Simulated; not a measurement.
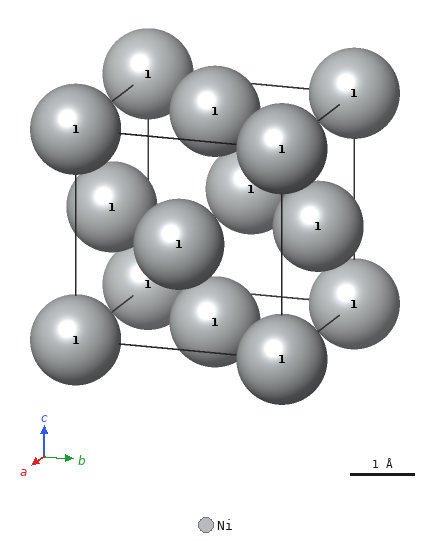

**Figure 1.** The input geometry (spheres-only view of the cell 4 times as large as that of the calculation, set on its symmetry axes, seen slightly off an axis; atoms are numbered from 1 in the order of the input). An atom can appear more than once, as a periodic image.

# Geometry relaxation, with input and output: Ni (part 1 of 2)

System: Ni (1 atom in the cell).
Method: DFT, PBEsol, PAW with the program's default frozen-core files, scalar-relativistic, spin-polarised.

The structure was built on a prototype by a generator; it need not be a known phase. It belongs to a series of runs on one base structure; here: cell relaxed at zero pressure. Figures and captions count atoms from 1; the log counts them from 0 in places.

The input:
```yaml
crystal:
  lattice:
    - [0.0, 1.7319783131, 1.7319783131]
    - [1.7319783131, 0.0, 1.7319783131]
    - [1.7319783131, 1.7319783131, 0.0]
  atoms:
    - { symbol: Ni, position: [0.0, 0.0, 0.0], spin: 1.0 }
magnetization:
  spin_polarized: true
kpoints:
  mp_grid: { grid: [20, 20, 20] }
scf:
  occupations: { method: fermi_dirac, width: 0.05 }
hamiltonian:
  xc: pbesol
  pseudopotentials: { kind: paw }
output:
  forces: true
  stress: true
  write_density: true
  write_potential: true
  elf: true
  volumetric_format: npy
relax:
  f_tol: 0.005
  max_steps: 40
  cell: {}
```

Run on 2 threads of Arm Neoverse V2, 24 GiB of memory available, shared host.

Run as:
```bash
dft run input.yaml --threads 2 --pin off --max-ram 7168MiB --backend cpu --events-out ev --progress --plain --runs-dir out
```

Log:
```
Engine: dft, aarch64-unknown-linux-gnu
Pseudopotentials: kind: paw
Pseudopotential: Ni, paw, valence charge 18, recommended cutoff 420 eV (normal), Ni.paw
Functional definition: PBEsol
  exchange = pbesol_x
  correlation = pbesol_c
Crystal: 1 atoms, lattice volume = 10.391 Å³
Basis set: ecut = 420 eV, 181 PW (Γ), exchange–correlation on 36×36×36 points (8 copies of the dense FFT grid, shifted against one another)
Bands: 14, of which v1, the nominal top of the filled ones, is band 9 counted from 1 (8 counted from 0)
Symmetry: 48 space group operations
Space group: Fm-3m (ITA 225), of the structure as read, at distance tolerance 2.2e-5 Å
Magnetic group: BNS 225.116 (UNI 1618), of the structure as read, at distance tolerance 2.2e-5 Å
k-points: 256 of 8000
Non-local potential: Ni, projectors of the file, l = 0: 3, l = 1: 2, l = 2: 3, l = 3: 1
PAW form: soft (Blöchl's): semilocal exchange-correlation on the pseudo side does not see the compensation charge
PAW frozen core: Ni, regenerated for the run's functional, and the local potential with it (the file was generated under x = pbe(κ = 0.804, μ = 0.2195149727645171), c = pbe(β = 0.06672455060314922))
PAW one-centre angular grid: Ni, 590 points (default); XC on 64 Gauss nodes
Initial density: superposition of atomic densities (chi_scale 0.1, normalization cell)
Starting moments: Σ|m| = 1 μB on 1 of 1 site
Initial wavefunctions: pseudopotential atomic-orbital guess
Functional: x = pbesol(κ = 0.804, μ = 0.12345679012345678), c = pbesol(β = 0.046)
SCF iter   1: F=—  HF=-5804.397233 eV  |F-HF|=—  |Δ(HF+E_count)|=         —  Δρ=8.72e-2 (↑5.47e-2 ↓8.72e-2)  dr2=1.22e0  dr2_m=2.84e-2  M=0.911 μB ∫|m|=0.973 μB  β_m=0.30  ethr=3.10e-3  ⟨swp⟩=5.7  Hψ=37696  notcnv=0
Mixer restart at iter 1: flushing history
preconditioner: auto → none  [metal: Δε(μ)=0.008 eV  Ē_g=16.341 eV  σ=0.050 eV  W_gap=0.04  n_scr=0 (ndim 8)  ℏωp=36.4 eV  f_vac=0.000  D(μ)=1.11/eV (n_scr^D=14)]
SCF iter   2: F=—  HF=-5804.041622 eV  |F-HF|=—  |Δ(HF+E_count)|=   3.56e-1  Δρ=4.62e-2 (↑4.62e-2 ↓4.48e-2)  dr2=3.90e-1  dr2_m=6.35e-3  M=0.832 μB ∫|m|=0.902 μB  β_m=0.25  ethr=3.10e-3  ⟨swp⟩=2.9  Hψ=17392  notcnv=0  defer=171
SCF iter   3: F=—  HF=-5804.226664 eV  |F-HF|=—  |Δ(HF+E_count)|=   1.85e-1  Δρ=1.54e-2 (↑1.52e-2 ↓1.54e-2)  dr2=2.58e-2  dr2_m=4.72e-3  M=0.836 μB ∫|m|=0.908 μB  β_m=0.57  ethr=2.17e-3  ⟨swp⟩=2.5  Hψ=12417  notcnv=0  defer=177
SCF iter   4: F=—  HF=-5804.847813 eV  |F-HF|=—  |Δ(HF+E_count)|=         —  Δρ=4.54e-2 (↑1.13e-2 ↓4.54e-2)  dr2=8.65e-2  dr2_m=6.98e-2  M=0.664 μB ∫|m|=0.741 μB  β_m=0.57  ethr=1.43e-4  ⟨swp⟩=2.6  Hψ=14648  notcnv=0  defer=185
Mixer restart at iter 4: flushing history
SCF iter   5: F=—  HF=-5804.983134 eV  |F-HF|=—  |Δ(HF+E_count)|=   1.35e-1  Δρ=3.04e-2 (↑3.04e-2 ↓9.29e-3)  dr2=7.54e-2  dr2_m=1.30e-2  M=0.666 μB ∫|m|=0.745 μB  β_m=0.52  ethr=1.43e-4  ⟨swp⟩=2.9  Hψ=18034  notcnv=0  defer=208
SCF iter   6: F=—  HF=-5804.970839 eV  |F-HF|=—  |Δ(HF+E_count)|=   1.23e-2  Δρ=3.21e-2 (↑9.36e-3 ↓3.21e-2)  dr2=9.45e-2  dr2_m=1.45e-2  M=0.637 μB ∫|m|=0.716 μB  β_m=0.28  ethr=1.43e-4  ⟨swp⟩=2.6  Hψ=16015  notcnv=0  defer=223
SCF iter   7: F=—  HF=-5804.973702 eV  |F-HF|=—  |Δ(HF+E_count)|=   2.86e-3  Δρ=7.26e-3 (↑3.95e-3 ↓7.26e-3)  dr2=1.11e-3  dr2_m=2.91e-3  M=0.641 μB ∫|m|=0.720 μB  β_m=0.60  ethr=1.43e-4  ⟨swp⟩=2.5  Hψ=14279  notcnv=0  defer=227
SCF iter   8: F=—  HF=-5804.980699 eV  |F-HF|=—  |Δ(HF+E_count)|=   7.00e-3  Δρ=8.33e-4 (↑4.90e-4 ↓8.33e-4)  dr2=1.04e-5  dr2_m=4.10e-5  M=0.632 μB ∫|m|=0.711 μB  β_m=0.58  ethr=6.16e-6  ⟨swp⟩=2.1  Hψ=12379  notcnv=0  defer=227
SCF iter   9: F=—  HF=-5804.980736 eV  |F-HF|=—  |Δ(HF+E_count)|=   3.71e-5  Δρ=1.52e-4 (↑1.52e-4 ↓9.16e-5)  dr2=2.41e-6  dr2_m=3.02e-7  M=0.631 μB ∫|m|=0.710 μB  β_m=0.79  ethr=5.80e-8  ⟨swp⟩=2.0  Hψ=11730  notcnv=0  defer=227
SCF iter  10: F=—  HF=-5804.980738 eV  |F-HF|=—  |Δ(HF+E_count)|=   1.79e-6  Δρ=3.49e-5 (↑1.02e-5 ↓3.49e-5)  dr2=9.96e-8  dr2_m=3.02e-8  M=0.631 μB ∫|m|=0.710 μB  β_m=0.85  ethr=1.34e-8  ⟨swp⟩=1.9  Hψ=9228  notcnv=0  defer=227
SCF iter  11: F=—  HF=-5804.980738 eV  |F-HF|=—  |Δ(HF+E_count)|=   9.01e-8  Δρ=1.78e-6 (↑8.14e-7 ↓1.78e-6)  dr2=7.84e-11  dr2_m=1.05e-10  M=0.631 μB ∫|m|=0.710 μB  β_m=0.92  ethr=5.53e-10  ⟨swp⟩=2.3  Hψ=9570  notcnv=0  defer=227
SCF iter  12: F=-5804.980738 eV  HF=-5804.980738 eV  |F-HF|=4.27e-11  |Δ(HF+E_count)|=  7.09e-11  Δρ=5.50e-7 (↑4.46e-7 ↓5.50e-7)  dr2=6.25e-11  dr2_m=1.80e-12  M=0.631 μB ∫|m|=0.710 μB  ethr=1.00e-12  ⟨swp⟩=4.0  Hψ=31957  notcnv=0
SCF 1 converged in 12 iterations: F = -5804.980738 eV  dr2 = 6.25e-11
  greatest PAW one-centre occupation: 1.001 electrons in one spin orbital (limit 2), on the Ni atom at site 0 (counted from 0), in its partial waves of l = 1
relax step   1: F+E_penalty+E_count = -5804.98073759 eV  Δ(F+E_penalty+E_count) = +0.000e0 eV  max|allowed force component| = 0.000e0 eV/Å  Δτ_max = 0.0000 Å  P = -0.114 GPa  Ω = 10.391 Å³  (12 SCF iters, dr2 threshold 1.00e-7 eV, accepted)
Crystal: 1 atoms, lattice volume = 10.389 Å³
Initial density: handed on by an earlier stage of this run
Starting moments: Σ|m| = 1 μB on 1 of 1 site; this step starts from the density that it was given
Initial wavefunctions: those handed on with the density
iter 1 solved again at ethr=3.33e-9 eV; its pass at ethr=3.10e-3 eV (dr2=5.99e-7 eV) is discarded
SCF iter   1: F=—  HF=-5804.980740 eV  |F-HF|=—  |Δ(HF+E_count)|=         —  Δρ=5.29e-5 (↑4.53e-5 ↓5.29e-5)  dr2=5.90e-7  dr2_m=2.49e-9  M=0.631 μB ∫|m|=0.710 μB  β_m=0.65  ethr=3.33e-9  ⟨swp⟩=2.2  Hψ=43302  notcnv=0
preconditioner: auto → none  [metal: Δε(μ)=0.003 eV  Ē_g=17.294 eV  σ=0.050 eV  W_gap=0.01  n_scr=0 (ndim 8)  ℏωp=36.4 eV  f_vac=0.000  D(μ)=1.64/eV (n_scr^D=26)]
SCF iter   2: F=—  HF=-5804.980740 eV  |F-HF|=—  |Δ(HF+E_count)|=   3.27e-7  Δρ=9.17e-5 (↑7.78e-5 ↓9.17e-5)  dr2=1.54e-6  dr2_m=6.23e-9  M=0.631 μB ∫|m|=0.710 μB  β_m=0.30  ethr=3.28e-9  ⟨swp⟩=2.1  Hψ=11401  notcnv=0
SCF iter   3: F=—  HF=-5804.980740 eV  |F-HF|=—  |Δ(HF+E_count)|=   4.94e-7  Δρ=4.41e-6 (↑4.41e-6 ↓3.38e-6)  dr2=9.48e-10  dr2_m=7.99e-10  M=0.631 μB ∫|m|=0.710 μB  β_m=0.47  ethr=3.28e-9  ⟨swp⟩=2.2  Hψ=10385  notcnv=0
SCF iter   4: F=—  HF=-5804.980740 eV  |F-HF|=—  |Δ(HF+E_count)|=   5.09e-8  Δρ=7.03e-6 (↑1.86e-6 ↓7.03e-6)  dr2=3.79e-9  dr2_m=1.02e-9  M=0.631 μB ∫|m|=0.710 μB  β_m=0.74  ethr=5.27e-12  ⟨swp⟩=2.0  Hψ=11986  notcnv=0
SCF iter   5: F=—  HF=-5804.980740 eV  |F-HF|=—  |Δ(HF+E_count)|=   3.19e-8  Δρ=7.25e-6 (↑2.52e-6 ↓7.25e-6)  dr2=5.42e-9  dr2_m=6.34e-10  M=0.631 μB ∫|m|=0.710 μB  β_m=0.87  ethr=5.27e-12  ⟨swp⟩=2.2  Hψ=11262  notcnv=0
SCF iter   6: F=-5804.980740 eV  HF=-5804.980740 eV  |F-HF|=6.44e-9  |Δ(HF+E_count)|=   1.37e-8  Δρ=7.72e-6 (↑3.99e-6 ↓7.72e-6)  dr2=8.22e-9  dr2_m=3.99e-10  M=0.631 μB ∫|m|=0.710 μB  ethr=5.27e-12  ⟨swp⟩=4.4  Hψ=36070  notcnv=0
SCF 2 converged in 6 iterations: F = -5804.980740 eV  dr2 = 8.22e-9
relax step   2: F+E_penalty+E_count = -5804.98073980 eV  Δ(F+E_penalty+E_count) = -2.207e-6 eV  max|allowed force component| = 0.000e0 eV/Å  Δτ_max = 0.0000 Å  P = -0.060 GPa  Ω = 10.389 Å³  energy of the carried Pulay correction = +8.729e-7 eV  (6 SCF iters, dr2 threshold 3.26e-8 eV, accepted)
Crystal: 1 atoms, lattice volume = 10.386 Å³
iter 1 solved again at ethr=4.51e-9 eV; its pass at ethr=3.10e-3 eV (dr2=8.12e-7 eV) is discarded
SCF iter   1: F=—  HF=-5804.980741 eV  |F-HF|=—  |Δ(HF+E_count)|=         —  Δρ=6.23e-5 (↑5.22e-5 ↓6.23e-5)  dr2=8.01e-7  dr2_m=3.75e-9  M=0.631 μB ∫|m|=0.710 μB  β_m=0.65  ethr=4.51e-9  ⟨swp⟩=2.2  Hψ=42937  notcnv=0
preconditioner: auto → none  [metal: Δε(μ)=0.003 eV  Ē_g=17.298 eV  σ=0.050 eV  W_gap=0.01  n_scr=0 (ndim 8)  ℏωp=36.4 eV  f_vac=0.000  D(μ)=1.64/eV (n_scr^D=26)]
SCF iter   2: F=—  HF=-5804.980742 eV  |F-HF|=—  |Δ(HF+E_count)|=   4.23e-7  Δρ=1.05e-4 (↑9.02e-5 ↓1.05e-4)  dr2=2.04e-6  dr2_m=7.18e-9  M=0.631 μB ∫|m|=0.710 μB  β_m=0.30  ethr=4.45e-9  ⟨swp⟩=2.1  Hψ=11433  notcnv=0
SCF iter   3: F=—  HF=-5804.980741 eV  |F-HF|=—  |Δ(HF+E_count)|=   6.60e-7  Δρ=4.92e-6 (↑4.92e-6 ↓3.27e-6)  dr2=1.61e-9  dr2_m=7.85e-10  M=0.631 μB ∫|m|=0.710 μB  β_m=0.47  ethr=4.45e-9  ⟨swp⟩=2.2  Hψ=10372  notcnv=0
SCF iter   4: F=—  HF=-5804.980741 eV  |F-HF|=—  |Δ(HF+E_count)|=   5.29e-8  Δρ=7.13e-6 (↑2.00e-6 ↓7.13e-6)  dr2=4.05e-9  dr2_m=1.01e-9  M=0.631 μB ∫|m|=0.710 μB  β_m=0.73  ethr=8.97e-12  ⟨swp⟩=2.0  Hψ=11974  notcnv=0
SCF iter   5: F=—  HF=-5804.980741 eV  |F-HF|=—  |Δ(HF+E_count)|=   2.93e-8  Δρ=8.35e-6 (↑3.08e-6 ↓8.35e-6)  dr2=7.50e-9  dr2_m=7.97e-10  M=0.631 μB ∫|m|=0.710 μB  β_m=0.87  ethr=8.97e-12  ⟨swp⟩=2.1  Hψ=9556  notcnv=0
SCF iter   6: F=—  HF=-5804.980741 eV  |F-HF|=—  |Δ(HF+E_count)|=   1.47e-8  Δρ=4.00e-6 (↑2.37e-6 ↓4.00e-6)  dr2=2.39e-9  dr2_m=8.26e-11  M=0.631 μB ∫|m|=0.710 μB  β_m=0.88  ethr=8.97e-12  ⟨swp⟩=2.1  Hψ=12100  notcnv=0
SCF iter   7: F=-5804.980741 eV  HF=-5804.980741 eV  |F-HF|=1.81e-9  |Δ(HF+E_count)|=   2.88e-9  Δρ=4.05e-6 (↑2.11e-6 ↓4.05e-6)  dr2=2.28e-9  dr2_m=1.05e-10  M=0.631 μB ∫|m|=0.710 μB  ethr=8.97e-12  ⟨swp⟩=4.4  Hψ=32131  notcnv=0
SCF 3 converged in 7 iterations: F = -5804.980741 eV  dr2 = 2.28e-9
relax step   3: F+E_penalty+E_count = -5804.98074128 eV  Δ(F+E_penalty+E_count) = -1.477e-6 eV  max|allowed force component| = 0.000e0 eV/Å  Δτ_max = 0.0000 Å  P = +0.002 GPa  Ω = 10.386 Å³  energy of the carried Pulay correction = +1.850e-6 eV  (7 SCF iters, dr2 threshold 9.11e-9 eV, accepted)
Initial wavefunctions: pseudopotential atomic-orbital guess (no wavefunctions were taken with the density)
iter 1 solved again at ethr=1.01e-7 eV; its pass at ethr=3.10e-3 eV (dr2=1.81e-5 eV) is discarded
SCF iter   1: F=—  HF=-5804.980739 eV  |F-HF|=—  |Δ(HF+E_count)|=         —  Δρ=2.10e-6 (↑1.23e-6 ↓2.10e-6)  dr2=6.99e-10  dr2_m=2.19e-11  M=0.631 μB ∫|m|=0.710 μB  β_m=0.65  ethr=1.01e-7  ⟨swp⟩=2.7  Hψ=54310  notcnv=0
eigensolver tolerance schedule: the retry pair's looser diagonalisation over-reported the residual by 25949.16 of it (diagonalisation noise at 5.38 of the residual, at the tolerance the schedule requests for it); recorded, not acted on — ethr = c·dr2/N_el stays at c = 1.0e-1
preconditioner: auto → none  [metal: Δε(μ)=0.003 eV  Ē_g=17.298 eV  σ=0.050 eV  W_gap=0.02  n_scr=0 (ndim 8)  ℏωp=36.4 eV  f_vac=0.000  D(μ)=1.64/eV (n_scr^D=26)]
SCF iter   2: F=—  HF=-5804.980739 eV  |F-HF|=—  |Δ(HF+E_count)|=   6.53e-7  Δρ=2.84e-6 (↑2.84e-6 ↓2.77e-6)  dr2=1.57e-9  dr2_m=3.20e-13  M=0.631 μB ∫|m|=0.710 μB  β_m=0.30  ethr=3.88e-12  ⟨swp⟩=3.0  Hψ=14894  notcnv=0
SCF iter   3: F=—  HF=-5804.980739 eV  |F-HF|=—  |Δ(HF+E_count)|=  7.35e-10  Δρ=4.50e-7 (↑3.13e-7 ↓4.50e-7)  dr2=1.47e-11  dr2_m=6.84e-12  M=0.631 μB ∫|m|=0.710 μB  β_m=0.65  ethr=3.88e-12  ⟨swp⟩=2.4  Hψ=11105  notcnv=0
SCF iter   4: F=—  HF=-5804.980739 eV  |F-HF|=—  |Δ(HF+E_count)|=  1.46e-10  Δρ=9.02e-7 (↑4.18e-7 ↓9.02e-7)  dr2=1.05e-10  dr2_m=6.56e-12  M=0.631 μB ∫|m|=0.710 μB  β_m=0.65  ethr=1.00e-12  ⟨swp⟩=1.5  Hψ=8369  notcnv=0
SCF iter   5: F=—  HF=-5804.980739 eV  |F-HF|=—  |Δ(HF+E_count)|=  9.46e-11  Δρ=4.89e-7 (↑2.18e-7 ↓4.89e-7)  dr2=2.33e-11  dr2_m=1.94e-12  M=0.631 μB ∫|m|=0.710 μB  β_m=0.82  ethr=1.00e-12  ⟨swp⟩=1.2  Hψ=7477  notcnv=0
SCF iter   6: F=—  HF=-5804.980739 eV  |F-HF|=—  |Δ(HF+E_count)|=  6.37e-12  Δρ=4.10e-8 (↑4.10e-8 ↓2.88e-8)  dr2=2.17e-13  dr2_m=1.99e-14  M=0.631 μB ∫|m|=0.710 μB  β_m=0.91  ethr=1.00e-12  ⟨swp⟩=1.5  Hψ=8248  notcnv=0
SCF iter   7: F=-5804.980739 eV  HF=-5804.980739 eV  |F-HF|=1.82e-12  |Δ(HF+E_count)|=  4.55e-12  Δρ=9.12e-8 (↑3.09e-8 ↓9.12e-8)  dr2=9.75e-13  dr2_m=1.26e-13  M=0.631 μB ∫|m|=0.710 μB  ethr=1.00e-12  ⟨swp⟩=3.0  Hψ=25334  notcnv=0
SCF 4 converged in 7 iterations: F = -5804.980739 eV  dr2 = 9.75e-13
relax step   4: F+E_penalty+E_count = -5804.98073948 eV  Δ(F+E_penalty+E_count) = +1.794e-6 eV  max|allowed force component| = 0.000e0 eV/Å  Δτ_max = 0.0000 Å  P = +0.002 GPa  Ω = 10.386 Å³  stress off target by 2.30e-3 GPa  SCF on the basis re-selected at this cell (its energy is not comparable with the rows above)  (7 SCF iters)
```

Cost: the run behind this needed 11 s (wall time) on 2 threads of Arm Neoverse V2. The machine was shared, and the program was a development build.
